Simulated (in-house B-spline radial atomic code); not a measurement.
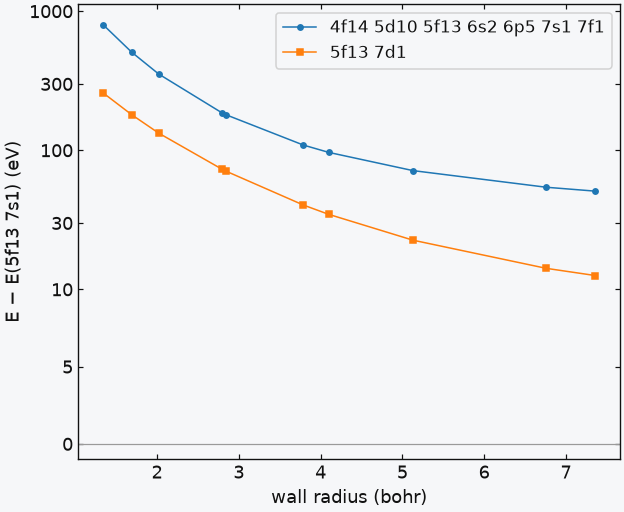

System: the Md⁺ ion, configuration [Rn] 5f13 7s1 (open shells shared over both j by 2j + 1). It is put inside a hard spherical wall of varying radius. Computed with an in-house B-spline radial code: Dirac-Coulomb LDA (Slater, VWN5), spherical fractional occupations, Fermi nucleus, hard spherical wall, basis-set limit. The plot shows the energy of other fillings against the starting one at the same radius, on a scale that is linear within ±10 eV and logarithmic beyond.

Q: Does confinement change the order of these fillings?

A: Against 5f13 7s1: 4f14 5d10 5f13 6s2 6p5 7s1 7f1 lies 50.7 eV above it at 7.36 bohr and never crosses it, ending at 798.9 eV at 1.34 bohr; 5f13 7d1 lies 12.5 eV above it at 7.36 bohr and never crosses it, ending at 258.3 eV at 1.34 bohr. At the tightest wall the lowest of the fillings run is 5f13 7s1; others weren't tried.

Cost: 30 timed runs behind this needed 0.89 to 1.3 s of wall time each (median 1.1 s), on one thread (processor not recorded).
